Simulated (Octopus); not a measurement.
# AlBrCl (SMILES [Cl][Al][Br]): a chain of runs

Aim: energy and gradient (UPZ81 LDA), then energy and gradient (UPZ81 LDA), then energy and forces (UPZ81 LDA), then energy and forces (UPZ81 LDA), then energy and gradient (UPZ81 LDA) of AlBrCl. The setting varied is the grid spacing. 

Program for the calculation: Octopus 16.4.

3 further runs of the same task are left out: 3 set aside as unsound or not needed.

**1. The molecule**

AlBrCl has 3 atoms, charge 0, and is taken as a doublet. SMILES: `[Cl][Al][Br]`. The shape is that of a PBE0-D4/def2-TZVP optimisation.

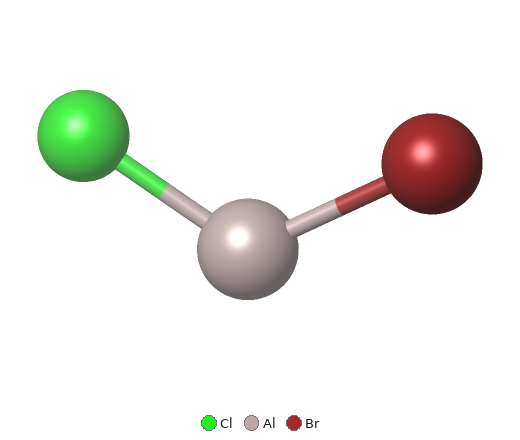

The structure, seen from a chosen angle (chlorine green, aluminium light grey, bromine red).

**2. Energy and forces at UPZ81 LDA (scalar, in the pseudopotentials, hscv_lda potentials, box margin 4 angstrom, extra states 0, grid spacing 0.220984 angstrom, mix field default) (run 4)**

geometry.xyz

```xyz
3

Cl     0.443600     1.782700     0.428300
Al    -0.644400     0.152900    -0.333300
Br     0.200800    -1.935600    -0.095000
```

On the command line:

```
$ OMP_NUM_THREADS=1 octopus > gs.log
```

Standard output:

```text
Version                : 16.4
[... 10 lines left out ...]
** Warning:
[... 19 lines left out ...]
** Warning:
[... 106 lines left out ...]
** Warning:
[... 44 lines left out ...]
Converged eigenvectors: 0
#  State  Spin  Eigenvalue [eV]  Occupation    Error
[... 16 lines left out ...]
Converged eigenvectors: 0
#  State  Spin  Eigenvalue [eV]  Occupation    Error
[... 68 lines left out ...]
Converged eigenvectors: 0
#  State  Spin  Eigenvalue [eV]  Occupation    Error
[... 17 lines left out ...]
Converged eigenvectors: 6
#  State  Spin  Eigenvalue [eV]  Occupation    Error
[... 13 lines left out ...]
Info: SCF converged in   21 iterations
[... 1 line left out ...]
**   Some of the states are not fully converged!
[... 1 line left out ...]
Octopus emitted 7 warnings.
```

Run time: 14 s. Hardware: 1 thread of Arm Neoverse V1, shared host; peak memory 0.075 GiB.

**3. Energy and gradient at UPZ81 LDA (scalar, in the pseudopotentials, hscv_lda potentials, box margin 4 angstrom, extra states 0, grid spacing 0.196 angstrom, mix field default) (run 5)**

geometry.xyz is that of step 2.

On the command line:

```
$ OMP_NUM_THREADS=1 octopus > gs.log
```

Standard output:

```text
Version                : 16.4
[... 27 lines left out ...]
** Warning:
[... 19 lines left out ...]
** Warning:
[... 129 lines left out ...]
Converged eigenvectors: 0
#  State  Spin  Eigenvalue [eV]  Occupation    Error
[... 16 lines left out ...]
Converged eigenvectors: 0
#  State  Spin  Eigenvalue [eV]  Occupation    Error
[... 65 lines left out ...]
Converged eigenvectors: 0
#  State  Spin  Eigenvalue [eV]  Occupation    Error
[... 16 lines left out ...]
Converged eigenvectors: 0
#  State  Spin  Eigenvalue [eV]  Occupation    Error
[... 13 lines left out ...]
Info: SCF converged in   20 iterations
[... 1 line left out ...]
**   Some of the states are not fully converged!
[... 1 line left out ...]
Octopus emitted 6 warnings.
```

Wall time 21 s (1 thread of Arm Neoverse V1, shared host); peak memory 0.091 GiB.

**4. Energy and forces at UPZ81 LDA (scalar, in the pseudopotentials, hscv_lda potentials, box margin 4 angstrom, extra states 0, grid spacing 0.170025 angstrom, mix field default) (run 6)**

geometry.xyz is that of step 3.

On the command line:

```
$ OMP_NUM_THREADS=1 octopus > gs.log
```

Standard output:

```text
Version                : 16.4
[... 10 lines left out ...]
** Warning:
[... 19 lines left out ...]
** Warning:
[... 106 lines left out ...]
** Warning:
[... 44 lines left out ...]
Converged eigenvectors: 0
#  State  Spin  Eigenvalue [eV]  Occupation    Error
[... 16 lines left out ...]
Converged eigenvectors: 0
#  State  Spin  Eigenvalue [eV]  Occupation    Error
[... 74 lines left out ...]
Converged eigenvectors: 0
#  State  Spin  Eigenvalue [eV]  Occupation    Error
[... 16 lines left out ...]
Converged eigenvectors: 0
#  State  Spin  Eigenvalue [eV]  Occupation    Error
[... 13 lines left out ...]
Info: SCF converged in   23 iterations
[... 1 line left out ...]
**   Some of the states are not fully converged!
[... 1 line left out ...]
Octopus emitted 7 warnings.
```

It took 37 s on 1 thread of Arm Neoverse V1, shared host; peak memory 0.13 GiB.

Run 7 isn't shown in full; the table further down has it.

**5. Energy and forces at UPZ81 LDA (scalar, in the pseudopotentials, hscv_lda potentials, box margin 4 angstrom, extra states 0, grid spacing 0.133 angstrom, mix field default) (run 8)**

geometry.xyz is that of step 4.

On the command line:

```
$ OMP_NUM_THREADS=1 octopus > gs.log
```

Standard output:

```text
Version                : 16.4
[... 27 lines left out ...]
** Warning:
[... 19 lines left out ...]
** Warning:
[... 129 lines left out ...]
Converged eigenvectors: 0
#  State  Spin  Eigenvalue [eV]  Occupation    Error
[... 16 lines left out ...]
Converged eigenvectors: 0
#  State  Spin  Eigenvalue [eV]  Occupation    Error
[... 74 lines left out ...]
Converged eigenvectors: 0
#  State  Spin  Eigenvalue [eV]  Occupation    Error
[... 16 lines left out ...]
Converged eigenvectors: 0
#  State  Spin  Eigenvalue [eV]  Occupation    Error
[... 13 lines left out ...]
Info: SCF converged in   23 iterations
[... 1 line left out ...]
**   Some of the states are not fully converged!
[... 1 line left out ...]
Octopus emitted 6 warnings.
```

Wall time 80 s (1 thread of Arm Neoverse V1, shared host); peak memory 0.23 GiB.

**6. The series**

```tsv
run	level	grid spacing	box margin	energy (Eh)	dipole moment (D)	HOMO energy (eV)	largest force (eV/Å)	wall time
4	UPZ81 LDA (scalar, in the pseudopotentials, hscv_lda potentials, box margin 4 angstrom, extra states 0, grid spacing 0.220984 angstrom, mix field default)	0.220984	4	-30.671402	1.52	-5.63	0.776	14 s
5	UPZ81 LDA (scalar, in the pseudopotentials, hscv_lda potentials, box margin 4 angstrom, extra states 0, grid spacing 0.196 angstrom, mix field default)	0.196	4	-30.637784	1.52	-5.63	0.772	21 s
6	UPZ81 LDA (scalar, in the pseudopotentials, hscv_lda potentials, box margin 4 angstrom, extra states 0, grid spacing 0.170025 angstrom, mix field default)	0.170025	4	-30.629230	1.52	-5.63	0.757	37 s
7	UPZ81 LDA (scalar, in the pseudopotentials, hscv_lda potentials, box margin 4 angstrom, extra states 0, grid spacing 0.15 angstrom, mix field default)	0.15	4	-30.628102	1.51	-5.63	0.770	55 s
8	UPZ81 LDA (scalar, in the pseudopotentials, hscv_lda potentials, box margin 4 angstrom, extra states 0, grid spacing 0.133 angstrom, mix field default)	0.133	4	-30.627150	1.51	-5.63	0.765	80 s
```

Convergence of the total energy of doublet AlBrCl with the grid spacing, against the last point:

```tsv
grid spacing	from the last (mEh)	wall time
0.220984 Å	-44.252	14 s
0.196 Å	-10.634	21 s
0.170025 Å	-2.080	37 s
0.15 Å	-0.952	55 s
0.133 Å	+0.000	80 s
```

Convergence of the dipole moment of doublet AlBrCl with the grid spacing, against the last point:

```tsv
grid spacing	from the last (D)	wall time
0.220984 Å	+0.0076	14 s
0.196 Å	+0.0028	21 s
0.170025 Å	+0.0034	37 s
0.15 Å	+0.0008	55 s
0.133 Å	+0.0000	80 s
```

**7. Summary of results**

| quantity | value |
| --- | --- |
| run 8, UPZ81 LDA: total energy | -30.62715 Eh |
| run 8, UPZ81 LDA: dipole moment | 1.51 D |
| run 8, UPZ81 LDA: HOMO energy (highest over α and β) | -5.63 eV |
| run 8, UPZ81 LDA: largest force on an atom | 0.765 eV/Å |

In words: For the total energy of doublet AlBrCl to stay within 10 mEh of the last point, 0.170025 Å is the first point of the series from which all later ones do (37 s against 80 s). For the total energy of doublet AlBrCl to stay within 2 mEh of the last point, 0.15 Å is the first point of the series from which all later ones do (55 s against 80 s). For the dipole moment of doublet AlBrCl to stay within 0.005 D of the last point, 0.196 Å is the first point of the series from which all later ones do (21 s against 80 s). Over the runs the total energy spans 1.204 eV. All runs together took 3.4 min, the longest 80 s.
